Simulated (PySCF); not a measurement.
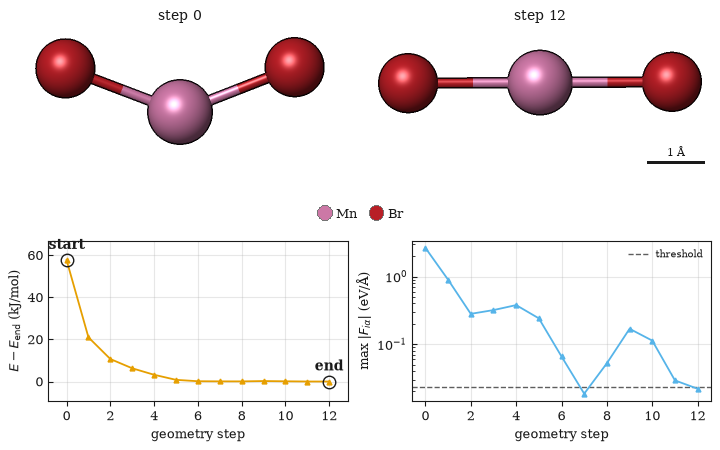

First and last geometry of a relaxation of MnBr$_{2}$ (multiplicity 6), with the history of the run. A ball-and-stick model, seen face on.

The start comes from GFN2-xTB.

Computed with PBE0-D3(BJ)/def2-SVP geometry optimisation, gas phase in PySCF 2.14.0, density-fitted response routines. 

**Read the history and describe the run.**

It converged. The atom that moves furthest after the best rigid fit is the Mn atom (0.52 Å). Largest moves by element: Mn 0.52 Å, Br 0.40 Å. Near-neighbour distances that change, for instance: Br–Mn 2.172 → 2.329 Å. Bond angles that change, for instance: Br–Mn–Br 137.5° → 179.9°. After 12 geometry steps the energy has fallen by 57.7 kJ/mol. Largest force component: 2.6 eV/Å at the start, 0.022 eV/Å at the end. The forces were under the threshold at step 7 (counted from 0), but the run went on from there.

The PBE0-D3(BJ)/def2-SVP geometry optimisation behind this (3 atoms in its input) took 91 s on one thread (processor not recorded).
